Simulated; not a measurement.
**PbS3: a trial structure relaxed**

Aim: relax PbS3 from this start, TiAl3 (D0_22) type (I4/mmm, No. 139), and see where it ends.

Method: DFT PBE, scalar-relativistic, plane waves, PAW.

1 further run of the same task is left out (it didn't finish).

## (1) The system as given

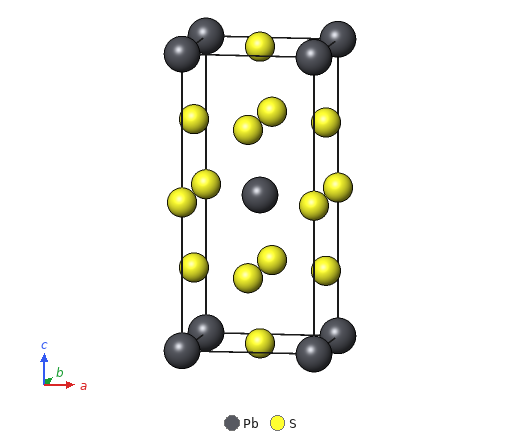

Start, viewed slightly off an axis; lead dark grey, sulfur yellow. Atoms on the faces are drawn again on the opposite ones. The cell drawn here is the conventional one.

Coordinates:

```cif
data_structure
_symmetry_space_group_name_H-M 'I4/mmm'
_symmetry_Int_Tables_number 139
_cell_length_a 4.3882
_cell_length_b 4.3882
_cell_length_c 9.8023
_cell_angle_alpha 90.000
_cell_angle_beta 90.000
_cell_angle_gamma 90.000
_cell_volume 188.76
loop_
_atom_site_label
_atom_site_type_symbol
_atom_site_symmetry_multiplicity
_atom_site_Wyckoff_symbol
_atom_site_fract_x
_atom_site_fract_y
_atom_site_fract_z
_atom_site_occupancy
Pb1 Pb 2 a 0.00000 0.00000 0.00000 1
S1 S 2 b 0.50000 0.50000 0.00000 1
S2 S 4 d 0.50000 0.00000 0.25000 1
```

## (2) Probe: one point at the start

The input, input.yaml:

```yaml
crystal:
  lattice:
    - [-2.1941201687, 2.1941201687, 4.9011515456]
    - [2.1941201687, -2.1941201687, 4.9011515456]
    - [2.1941201687, 2.1941201687, -4.9011515456]
  atoms:
    - { symbol: Pb, position: [0.0, 0.0, 0.0] }
    - { symbol: S, position: [0.5, 0.5, 0.0] }
    - { symbol: S, position: [0.25, 0.75, 0.5] }
    - { symbol: S, position: [0.75, 0.25, 0.5] }
basis:
  ecutwfc: 420
kpoints:
  mp_grid: { grid: [6, 6, 6] }
hamiltonian:
  xc: pbe
scf:
  occupations: { method: gaussian, width: 0.1 }
  lower_state_search: "off"
output:
  forces: true
  stress: true
  eigenvalues: true
```

Command:

```console
$ dft run input.yaml --threads 1 --pin off --max-ram 2560MiB --backend cpu --events-out ev --progress --plain --runs-dir out
```

Log, shortened:

```text
[...]
SCF converged after 7 iterations
Free energy (F): -14610.224990 eV
[...]
E sigma→0 (E₀):  -14610.214047 eV
Entropy (-TS):   -0.021886 eV (-5.472 meV/atom)
Fermi energy:    6.472256 eV
[...]
--- Forces (eV/Å), atoms counted from 1 ---
  atom   1  Pb     0.00000000    -0.00000000    -0.00000000
  atom   2  S      0.00000000    -0.00000000     0.00000000
  atom   3  S      0.00000000     0.00000000    -0.00000000
  atom   4  S     -0.00000000     0.00000000     0.00000000
[...]
--- Stress (GPa, compression-positive) ---
       -7.851803       0.000000      -0.000000
        0.000000      -7.851803      -0.000000
       -0.000000      -0.000000      -0.746436
  P = ⅓ Tr σ = -5.4833 GPa (-54.833 kbar)
--- Band table (eV; the first three rows and the last of 30) ---
  k-point 0: bands = ["-9.9706", "-9.9320", "-9.9320", "-9.9306", "-9.9003", "-7.0166", "-4.4882", "-4.1873", "0.2177", "2.2403", "3.5795", "3.5795", "4.3112", "4.3112", "5.3171", "6.4636", "6.9195", "6.9195", "10.4279", "11.6101"]
[...]
```

Run time: 2.8 s. Hardware: 1 thread of Intel Xeon Platinum 8488C (Sapphire Rapids), shared host; peak memory 0.41 GiB.

Read-out: pressure -5.5 GPa, largest force 0.00 eV/Å, gap on this mesh none (metal). Stress or forces are large, so a loose relaxation on a coarse mesh comes first.

## (3) Rough relaxation on the coarse mesh

input.yaml: that of step 2 with these lines changed.

```diff
@@ -23 +23,6 @@
   eigenvalues: true
+relax:
+  adjacent_minimum: "off"
+  f_tol: 0.04
+  max_steps: 70
+  cell: { stress_tol: 0.4 }
```

Command:

```console
$ dft run input.yaml --threads 1 --pin off --max-ram 2560MiB --backend cpu --events-out ev --progress --plain --runs-dir out
```

Log:

```text
Warning: RAYON_NUM_THREADS=1 ignored (pool sized by the plan → 1); use --threads N
Engine: dft, x86_64-unknown-linux-gnu
Pseudopotentials: kind: paw
Pseudopotential: Pb, paw, valence charge 14, recommended cutoff 420 eV (normal), Pb.paw
Pseudopotential: S, paw, valence charge 6, recommended cutoff 420 eV (normal), S.paw
Functional definition: PBE
  parameter kappa = 0.804
  parameter beta = 0.06672455060314922
  exchange = pbe_x(kappa = kappa, mu = beta*pi^2/3)
  correlation = pbe_c(beta = beta)
Crystal: 4 atoms, lattice volume = 94.380 Å³
Basis set: ecut = 420 eV, 1865 PW (Γ), exchange–correlation on 80×80×80 points (8 copies of the dense FFT grid, shifted against one another)
Bands: 20, of which v1, the nominal top of the filled ones, is band 16 counted from 1 (15 counted from 0)
Symmetry: 16 space group operations
Space group: I4/mmm (ITA 139), of the structure as read, at distance tolerance 4.6e-5 Å
k-points: 30 of 216
Non-local potential: Pb, projectors of the file, l = 0: 2, l = 1: 2, l = 2: 2, l = 3: 2
Non-local potential: S, projectors of the file, l = 0: 2, l = 1: 2, l = 2: 2
PAW form: soft (Blöchl's): semilocal exchange-correlation on the pseudo side does not see the compensation charge
PAW one-centre angular grid: Pb, 590 points (default); XC on 64 Gauss nodes
PAW one-centre angular grid: S, 110 points (default); XC on 64 Gauss nodes
Initial density: superposition of atomic densities (neutral atoms: chi_scale 0, normalization atom), corrected by the library's trained network
Initial wavefunctions: pseudopotential atomic-orbital guess
Functional: x = pbe(κ = 0.804, μ = 0.2195149727645171), c = pbe(β = 0.06672455060314922)
SCF iter   1: F=—  HF=-14610.227960 eV  |F-HF|=—  |Δ(HF+E_count)|=         —  Δρ=1.63e-3  dr2=6.10e-3  ethr=1.77e-3  ⟨swp⟩=6.4  Hψ=3019  notcnv=0
preconditioner: auto → Kerker (q_TF=auto, 2.278 Å⁻¹)  [metal: Δε(μ)=0.045 eV  Ē_g=10.661 eV  σ=0.100 eV  W_gap=0.25  n_scr=14 (ndim 8)  ℏωp=21.6 eV  f_vac=0.000  D(μ)=4.15/eV (n_scr^D=32)]
SCF iter   2: F=—  HF=-14610.225096 eV  |F-HF|=—  |Δ(HF+E_count)|=   2.86e-3  Δρ=9.47e-4  dr2=2.23e-3  ethr=1.91e-5  ⟨swp⟩=2.6  Hψ=1103  notcnv=0
SCF iter   3: F=—  HF=-14610.225032 eV  |F-HF|=—  |Δ(HF+E_count)|=   6.36e-5  Δρ=2.64e-4  dr2=8.82e-5  ethr=6.95e-6  ⟨swp⟩=1.9  Hψ=689  notcnv=0
SCF iter   4: F=—  HF=-14610.224989 eV  |F-HF|=—  |Δ(HF+E_count)|=   4.27e-5  Δρ=1.26e-4  dr2=2.03e-5  ethr=2.76e-7  ⟨swp⟩=2.2  Hψ=997  notcnv=0
SCF iter   5: F=—  HF=-14610.224990 eV  |F-HF|=—  |Δ(HF+E_count)|=   3.40e-7  Δρ=2.92e-5  dr2=1.26e-6  ethr=6.35e-8  ⟨swp⟩=2.8  Hψ=1132  notcnv=0
SCF iter   6: F=—  HF=-14610.224990 eV  |F-HF|=—  |Δ(HF+E_count)|=   2.30e-7  Δρ=8.89e-6  dr2=1.05e-7  ethr=3.92e-9  ⟨swp⟩=2.7  Hψ=1111  notcnv=0
SCF iter   7: F=-14610.224990 eV  HF=-14610.224990 eV  |F-HF|=4.25e-9  |Δ(HF+E_count)|=   2.31e-9  Δρ=1.81e-6  dr2=8.16e-9  ethr=3.13e-10  ⟨swp⟩=4.6  Hψ=2043  notcnv=0
SCF 1 converged in 7 iterations: F = -14610.224990 eV  dr2 = 8.16e-9
relax step   1: F+E_penalty+E_count = -14610.22499002 eV  Δ(F+E_penalty+E_count) = +0.000e0 eV  max|allowed force component| = 2.776e-17 eV/Å  Δτ_max = 0.0000 Å  P = -5.483 GPa  Ω = 94.380 Å³  (7 SCF iters, dr2 threshold 1.00e-7 eV, accepted)
Crystal: 4 atoms, lattice volume = 85.907 Å³
Basis set: ecut = 420 eV, 1661 PW (Γ), exchange–correlation on 80×80×80 points (8 copies of the dense FFT grid, shifted against one another)
Initial density: handed on by an earlier stage of this run
Initial wavefunctions: those handed on with the density
iter 1 solved again at ethr=2.82e-4 eV; its pass at ethr=3.10e-3 eV (dr2=9.02e-2 eV) is discarded
SCF iter   1: F=—  HF=-14610.602588 eV  |F-HF|=—  |Δ(HF+E_count)|=         —  Δρ=6.87e-3  dr2=9.07e-2  ethr=2.82e-4  ⟨swp⟩=1.1  Hψ=4358  notcnv=0
preconditioner: auto → Kerker (q_TF=auto, 2.314 Å⁻¹)  [metal: Δε(μ)=0.042 eV  Ē_g=11.030 eV  σ=0.100 eV  W_gap=0.23  n_scr=14 (ndim 8)  ℏωp=22.7 eV  f_vac=0.000  D(μ)=3.74/eV (n_scr^D=32)]
SCF iter   2: F=—  HF=-14610.592770 eV  |F-HF|=—  |Δ(HF+E_count)|=   9.82e-3  Δρ=3.75e-3  dr2=3.30e-2  ethr=2.82e-4  ⟨swp⟩=1.0  Hψ=600  notcnv=0
SCF iter   3: F=—  HF=-14610.586975 eV  |F-HF|=—  |Δ(HF+E_count)|=   5.79e-3  Δρ=6.96e-4  dr2=7.49e-4  ethr=1.03e-4  ⟨swp⟩=1.1  Hψ=604  notcnv=0
SCF iter   4: F=—  HF=-14610.586805 eV  |F-HF|=—  |Δ(HF+E_count)|=   1.70e-4  Δρ=1.69e-4  dr2=7.00e-5  ethr=2.34e-6  ⟨swp⟩=2.7  Hψ=1026  notcnv=0
SCF iter   5: F=—  HF=-14610.586778 eV  |F-HF|=—  |Δ(HF+E_count)|=   2.72e-5  Δρ=6.64e-5  dr2=7.36e-6  ethr=2.19e-7  ⟨swp⟩=2.5  Hψ=960  notcnv=0
SCF iter   6: F=-14610.586779 eV  HF=-14610.586778 eV  |F-HF|=9.19e-8  |Δ(HF+E_count)|=   7.87e-7  Δρ=1.51e-5  dr2=2.11e-7  ethr=1.25e-9  ⟨swp⟩=4.9  Hψ=2988  notcnv=0
SCF 2 converged in 6 iterations: F = -14610.586779 eV  dr2 = 2.11e-7
relax step   2: F+E_penalty+E_count = -14610.58677858 eV  Δ(F+E_penalty+E_count) = -3.618e-1 eV  max|allowed force component| = 1.214e-17 eV/Å  Δτ_max = 0.0000 Å  P = -1.700 GPa  Ω = 85.907 Å³  energy of the carried Pulay correction = +5.311e-4 eV  (6 SCF iters, dr2 threshold 4.00e-7 eV, accepted)
Crystal: 4 atoms, lattice volume = 80.968 Å³
Basis set: ecut = 420 eV, 1597 PW (Γ), exchange–correlation on 80×80×80 points (8 copies of the dense FFT grid, shifted against one another)
iter 1 solved again at ethr=1.77e-4 eV; its pass at ethr=3.10e-3 eV (dr2=5.66e-2 eV) is discarded
SCF iter   1: F=—  HF=-14610.883646 eV  |F-HF|=—  |Δ(HF+E_count)|=         —  Δρ=7.86e-3  dr2=5.68e-2  ethr=1.77e-4  ⟨swp⟩=1.0  Hψ=4443  notcnv=0
preconditioner: auto → Kerker (q_TF=auto, 2.337 Å⁻¹)  [metal: Δε(μ)=0.029 eV  Ē_g=11.368 eV  σ=0.100 eV  W_gap=0.16  n_scr=14 (ndim 8)  ℏωp=23.3 eV  f_vac=0.000  D(μ)=2.23/eV (n_scr^D=10)]
SCF iter   2: F=—  HF=-14610.875953 eV  |F-HF|=—  |Δ(HF+E_count)|=   7.69e-3  Δρ=4.50e-3  dr2=2.28e-2  ethr=1.77e-4  ⟨swp⟩=1.0  Hψ=600  notcnv=0
SCF iter   3: F=—  HF=-14610.871266 eV  |F-HF|=—  |Δ(HF+E_count)|=   4.69e-3  Δρ=6.22e-4  dr2=9.60e-4  ethr=7.12e-5  ⟨swp⟩=2.4  Hψ=936  notcnv=0
SCF iter   4: F=—  HF=-14610.871086 eV  |F-HF|=—  |Δ(HF+E_count)|=   1.80e-4  Δρ=1.84e-4  dr2=9.08e-5  ethr=3.00e-6  ⟨swp⟩=2.0  Hψ=849  notcnv=0
SCF iter   5: F=—  HF=-14610.871076 eV  |F-HF|=—  |Δ(HF+E_count)|=   1.07e-5  Δρ=6.13e-5  dr2=4.12e-6  ethr=2.84e-7  ⟨swp⟩=2.3  Hψ=1021  notcnv=0
SCF iter   6: F=-14610.871077 eV  HF=-14610.871077 eV  |F-HF|=1.79e-8  |Δ(HF+E_count)|=   1.31e-6  Δρ=1.18e-5  dr2=1.56e-7  ethr=1.25e-9  ⟨swp⟩=7.3  Hψ=3055  notcnv=0
SCF 3 converged in 6 iterations: F = -14610.871077 eV  dr2 = 1.56e-7
relax step   3: F+E_penalty+E_count = -14610.87107689 eV  Δ(F+E_penalty+E_count) = -2.843e-1 eV  max|allowed force component| = 2.255e-17 eV/Å  Δτ_max = 0.0000 Å  P = +2.026 GPa  Ω = 80.968 Å³  energy of the carried Pulay correction = +8.568e-4 eV  (6 SCF iters, dr2 threshold 4.00e-7 eV, accepted)
[... from here on, the SCF cycles and remarks between the steps are left out ...]
relax step   4: F+E_penalty+E_count = -14610.97707287 eV  Δ(F+E_penalty+E_count) = -1.060e-1 eV  max|allowed force component| = 1.908e-17 eV/Å  Δτ_max = 0.0000 Å  P = +1.883 GPa  Ω = 82.003 Å³  energy of the carried Pulay correction = +7.758e-4 eV  (6 SCF iters, dr2 threshold 4.00e-7 eV, accepted)
relax step   5: F+E_penalty+E_count = -14611.00972510 eV  Δ(F+E_penalty+E_count) = -3.265e-2 eV  max|allowed force component| = 1.301e-17 eV/Å  Δτ_max = 0.0000 Å  P = +0.371 GPa  Ω = 84.707 Å³  energy of the carried Pulay correction = +5.868e-4 eV  (6 SCF iters, dr2 threshold 4.00e-7 eV, accepted)
relax step   6: F+E_penalty+E_count = -14611.04131637 eV  Δ(F+E_penalty+E_count) = -3.159e-2 eV  max|allowed force component| = 1.041e-17 eV/Å  Δτ_max = 0.0000 Å  P = -0.104 GPa  Ω = 86.458 Å³  energy of the carried Pulay correction = +4.632e-4 eV  (6 SCF iters, dr2 threshold 4.00e-7 eV, accepted)
relax step   7: F+E_penalty+E_count = -14611.10301522 eV  Δ(F+E_penalty+E_count) = -6.170e-2 eV  max|allowed force component| = 5.638e-18 eV/Å  Δτ_max = 0.0000 Å  P = -0.198 GPa  Ω = 87.748 Å³  energy of the carried Pulay correction = +3.698e-4 eV  (7 SCF iters, dr2 threshold 4.00e-7 eV, accepted)
relax step   8: F+E_penalty+E_count = -14611.15916519 eV  Δ(F+E_penalty+E_count) = -5.615e-2 eV  max|allowed force component| = 6.072e-18 eV/Å  Δτ_max = 0.0000 Å  P = +1.352 GPa  Ω = 87.831 Å³  energy of the carried Pulay correction = +3.548e-4 eV  (6 SCF iters, dr2 threshold 4.00e-7 eV, accepted)
relax step   9: F+E_penalty+E_count = -14611.16870586 eV  Δ(F+E_penalty+E_count) = -9.541e-3 eV  max|allowed force component| = 2.819e-18 eV/Å  Δτ_max = 0.0000 Å  P = +0.202 GPa  Ω = 89.972 Å³  energy of the carried Pulay correction = +2.142e-4 eV  (6 SCF iters, dr2 threshold 4.00e-7 eV, accepted)
relax step  10: F+E_penalty+E_count = -14611.21774931 eV  Δ(F+E_penalty+E_count) = -4.904e-2 eV  max|allowed force component| = 3.903e-18 eV/Å  Δτ_max = 0.0000 Å  P = +0.903 GPa  Ω = 89.972 Å³  stress off target by 2.07e0 GPa  SCF on the basis re-selected at this cell (its energy is not comparable with the rows above)  (6 SCF iters)
relax step  11: F+E_penalty+E_count = -14611.24334304 eV  Δ(F+E_penalty+E_count) = -2.559e-2 eV  max|allowed force component| = 4.987e-18 eV/Å  Δτ_max = 0.0000 Å  P = +0.841 GPa  Ω = 92.525 Å³  energy of the carried Pulay correction = -1.890e-4 eV  (6 SCF iters, dr2 threshold 4.00e-7 eV, accepted)
relax step  12: F+E_penalty+E_count = -14611.25260022 eV  Δ(F+E_penalty+E_count) = -9.257e-3 eV  max|allowed force component| = 1.084e-18 eV/Å  Δτ_max = 0.0000 Å  P = -0.113 GPa  Ω = 95.853 Å³  energy of the carried Pulay correction = -4.228e-4 eV  (6 SCF iters, dr2 threshold 4.00e-7 eV, accepted)
Basis set: ecut = 420 eV, 1835 PW (Γ), exchange–correlation on 100×100×100 points (8 copies of the dense FFT grid, shifted against one another)
iter 1 solved again at ethr=1.87e-7 eV; its pass at ethr=3.10e-3 eV (dr2=5.98e-5 eV) is discarded
SCF iter   1: F=—  HF=-14611.253107 eV  |F-HF|=—  |Δ(HF+E_count)|=         —  Δρ=7.19e-5  dr2=9.33e-7  ethr=1.87e-7  ⟨swp⟩=3.3  Hψ=4972  notcnv=0
preconditioner: auto → Kerker (q_TF=auto, 2.272 Å⁻¹)  [metal: Δε(μ)=0.002 eV  Ē_g=11.533 eV  σ=0.100 eV  W_gap=0.01  n_scr=20 (ndim 8)  ℏωp=21.5 eV  f_vac=0.000  D(μ)=6.03/eV (n_scr^D=54)]
SCF iter   2: F=—  HF=-14611.253092 eV  |F-HF|=—  |Δ(HF+E_count)|=   1.49e-5  Δρ=3.70e-5  dr2=2.50e-7  ethr=2.92e-9  ⟨swp⟩=2.0  Hψ=1027  notcnv=0
SCF iter   3: F=—  HF=-14611.253094 eV  |F-HF|=—  |Δ(HF+E_count)|=   1.35e-6  Δρ=5.48e-6  dr2=9.69e-9  ethr=7.81e-10  ⟨swp⟩=2.0  Hψ=973  notcnv=0
iter 4 did not close the SCF: its close was put off for the readings that it lacked (scf_convergence_deferred on its scf_iter line)
SCF iter   4: F=-14611.253094 eV  HF=-14611.253094 eV  |F-HF|=2.44e-10  |Δ(HF+E_count)|=   2.07e-8  Δρ=8.69e-7  dr2=9.69e-10  ethr=3.03e-11  ⟨swp⟩=2.5  Hψ=1025  notcnv=0
iter 5 did not close the SCF: its close was put off for the readings that it lacked (scf_convergence_deferred on its scf_iter line)
SCF iter   5: F=-14611.253094 eV  HF=-14611.253094 eV  |F-HF|=5.28e-11  |Δ(HF+E_count)|=  3.82e-10  Δρ=3.05e-7  dr2=1.44e-10  ethr=3.03e-12  ⟨swp⟩=2.1  Hψ=1028  notcnv=0
SCF iter   6: F=-14611.253094 eV  HF=-14611.253094 eV  |F-HF|=7.28e-12  |Δ(HF+E_count)|=  8.19e-11  Δρ=6.22e-8  dr2=6.28e-12  ethr=1.00e-12  ⟨swp⟩=2.9  Hψ=2198  notcnv=0
SCF 13 converged in 6 iterations: F = -14611.253094 eV  dr2 = 6.28e-12
relax step  13: F+E_penalty+E_count = -14611.25309359 eV  Δ(F+E_penalty+E_count) = -4.934e-4 eV  max|allowed force component| = 1.183e-30 eV/Å  Δτ_max = 0.0000 Å  P = -0.111 GPa  Ω = 95.853 Å³  stress off target by 2.69e-1 GPa  SCF on the basis re-selected at this cell (its energy is not comparable with the rows above)  (6 SCF iters)
basis re-selected at this cell: Δ(F+E_penalty+E_count) = -4.934e-4 eV, ΔP = +0.002 GPa vs the last step (what re-selecting the basis moved, of the pressure what is left beyond the Pulay correction that the steps carried, after the strain that the cell walked since its last selection, with what the two solves' SCF thresholds leave and, on support functions, any second-order correction that the steps lacked; it is no measure of the basis error at this ecutwfc). The dense FFT grid was sized anew with the basis: this SCF ran on 50×50×50 points, the steps before it on 48×48×48, so part of this shift can come from that change (see relax.cell in the input reference). This SCF's stress stands 2.69e-1 GPa from its target on what of the cell is left free (relax.cell.stress_tol is 4.00e-1 GPa) and its largest allowed force component is 1.18e-30 eV/Å (relax.f_tol is 4.00e-2 eV/Å): within both
SCF converged after 6 iterations
Free energy (F): -14611.253094 eV
Harris-Foulkes:  -14611.253094 eV  (|F-HF|=7.28e-12)
Internal energy: -14611.222960 eV  (E = F + TS)
E sigma→0 (E₀):  -14611.238027 eV
Entropy (-TS):   -0.030134 eV (-7.533 meV/atom)
Fermi energy:    6.414206 eV
--- Per-component energies (eV) ---
  E_band       = -83.564104
  E_kinetic    = 600.135475
  E_local      = -1641.567356  (includes V_loc(G=0)·N_el)
  E_nonlocal   = 437.745244
  E_hartree    = 629.139300
  E_xc         = -508.131192
  E_vxc        = -389.425103  (∫ρ·V_xc dr)
  E_paw        = -12205.835146  (= ΣΔE_a)
  E_vpaw       = -348.730983  (= ΣTr[D̂ρ^β])
  E_aug_tail   = 0.000053  (compensation charges beyond the density's cutoff)
  E_ewald      = -1922.709336
  E_smearing   = -0.030134  (= −TS)
  E_closure    = -0.000000  (closes the sum)
  Σ components = -14611.253094   (vs F -14611.253094, Δ=0.00e0)
--- Forces (eV/Å), atoms counted from 1 ---
  atom   1  Pb     0.00000000    -0.00000000     0.00000000
  atom   2  S      0.00000000    -0.00000000     0.00000000
  atom   3  S      0.00000000     0.00000000     0.00000000
  atom   4  S      0.00000000     0.00000000     0.00000000
  max |Σ_I F_I| component: 1.58e-30 eV/Å
--- Stress (GPa, compression-positive) ---
       -0.268940       0.000000       0.000000
        0.000000      -0.268940       0.000000
       -0.000000      -0.000000       0.204942
  P = ⅓ Tr σ = -0.1110 GPa (-1.110 kbar)
--- Band table (eV; the first three rows and the last of 30) ---
  k-point 0: bands = ["-10.6025", "-10.3882", "-10.3167", "-10.3167", "-10.3048", "-7.7683", "-6.8599", "-2.8761", "1.2672", "1.8069", "2.8708", "2.8708", "3.4500", "3.4500", "5.3020", "6.8803", "9.0620", "9.0620", "9.9992", "12.2281"]
  k-point 1: bands = ["-10.5269", "-10.3650", "-10.3380", "-10.3283", "-10.3263", "-7.3311", "-6.5008", "-3.7170", "-0.4707", "2.2395", "2.3158", "2.7521", "4.5585", "5.5265", "6.1239", "6.4130", "6.4350", "9.3232", "9.6191", "10.4106"]
  k-point 2: bands = ["-10.5861", "-10.3990", "-10.3474", "-10.3457", "-10.2294", "-6.1528", "-5.4428", "-4.8286", "-1.4195", "1.2983", "1.5868", "2.6818", "3.6641", "4.2654", "5.6544", "5.6728", "7.9626", "9.0047", "9.9251", "11.7545"]
  k-point 29: bands = ["-10.6022", "-10.3882", "-10.3166", "-10.3166", "-10.3048", "-7.6358", "-7.0440", "-2.8758", "1.1166", "2.7885", "2.7885", "3.3857", "3.5031", "3.5536", "3.5536", "6.9116", "9.0663", "9.0663", "9.7647", "11.5574"]
--- Relaxed structure (11 steps of the walk, 11 accepted, 2 SCFs on fresh bases) ---
  F+E_penalty+E_count = -14611.25309359 eV   max|allowed force component| = 1.183e-30 eV/Å   (the final SCF, on the basis selected at the relaxed cell)
  cell:  # Å, volume = 95.8527 Å³
    - [-1.8900336629266392, 1.8900336629266394, 6.708187406771848]
    - [1.8900336629266392, -1.8900336629266394, 6.708187406771848]
    - [1.8900336629266392, 1.8900336629266394, -6.708187406771848]
  atoms:
    - { symbol: Pb, position: [2.5340875391986643e-33, -4.192954480040711e-34, 1.9621215701245316e-33] }
    - { symbol: S, position: [0.5, 0.5, 1.3894120799719754e-33] }
    - { symbol: S, position: [0.24999999999999994, 0.7500000000000001, 0.5000000000000001] }
    - { symbol: S, position: [0.7500000000000002, 0.24999999999999994, 0.5000000000000002] }
```

Run time: 41 s. Hardware: 1 thread of Intel Xeon Platinum 8488C (Sapphire Rapids), shared host; peak memory 0.49 GiB.

Step by step:

```csv
step,E - E(step 1) (eV/cell),largest force component (eV/Å),pressure (GPa),volume (Å³)
1,0.0000,0.0000,-5.48,94.38
2,-0.3618,0.0000,-1.70,85.91
3,-0.6461,0.0000,2.03,80.97
4,-0.7521,0.0000,1.88,82.00
5,-0.7847,0.0000,0.37,84.71
6,-0.8163,0.0000,-0.10,86.46
7,-0.8780,0.0000,-0.20,87.75
8,-0.9342,0.0000,1.35,87.83
9,-0.9437,0.0000,0.20,89.97
10,-0.9928,0.0000,0.90,89.97
11,-1.0184,0.0000,0.84,92.52
12,-1.0276,0.0000,-0.11,95.85
13,-1.0281,0.0000,-0.11,95.85
```

Step 1 is the start. Steps 10, 13 each repeat the geometry before them on a plane-wave basis chosen anew, so the energy can jump there without any move.

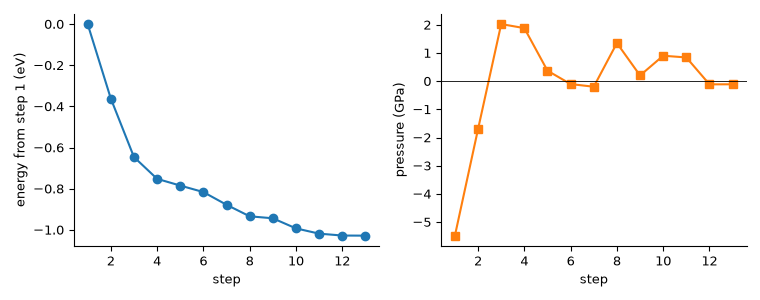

Energy and pressure along the relaxation.

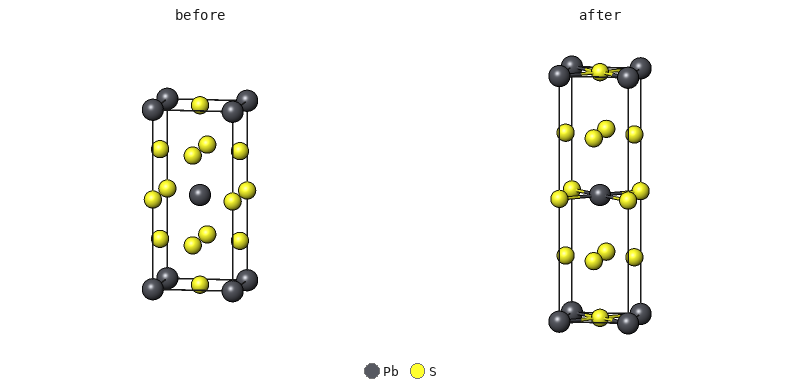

Before and after, at one scale.

Lengths and angles in the start's conventional setting:

|  | before | after | change |
| --- | --- | --- | --- |
| a (Å) | 4.388 | 3.780 | -13.9 % |
| b (Å) | 4.388 | 3.780 | -13.9 % |
| c (Å) | 9.802 | 13.416 | +36.9 % |
| volume (Å³/atom) | 23.59 | 23.96 | +1.6 % |
| shortest distance (Å) | 3.103 | 2.673 | -13.9 % |
| space group (0.01 Å) | I4/mmm | I4/mmm | same |

Forces and stress were held to the start's 16 operations: a distortion of lower symmetry was not tested.

[end of part 1 of 3]
